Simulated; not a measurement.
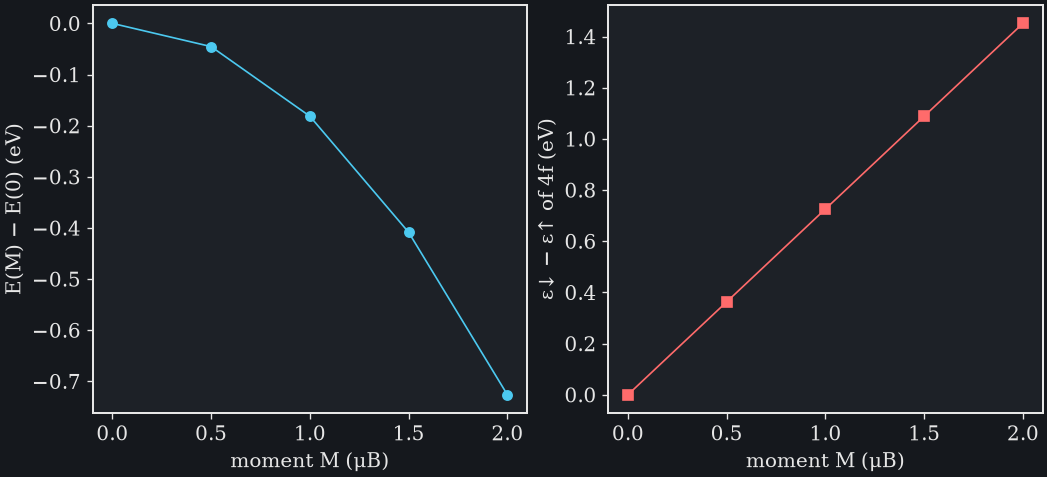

For Er²⁺ in [Xe] 4f12, the spin moment of the 4f shell is fixed at a series of values. Level of theory: scalar-relativistic Kohn-Sham, LDA (Slater exchange, Perdew-Wang correlation), spin-polarised, spherical densities, point nucleus. Computed with the in-house radial solver. The plot shows the energy and the exchange splitting.

### What is the spin-polarisation energy, and which exchange integral follows?

The energy falls with the moment, to −0.726 eV at M = 2 μB, the largest moment run, in line with Hund's first rule (at fractional spins the functional's fractional-spin error adds to the fall). A fit E = −I M²/4 gives an exchange integral I of about 0.73 eV, and the exchange splitting grows nearly in proportion to M, to 1.45 eV (0.73 eV per μB).

Cost: 5 timed runs behind this took 0.36 to 0.4 s of wall time each (median 0.38 s), on one thread (processor not recorded).
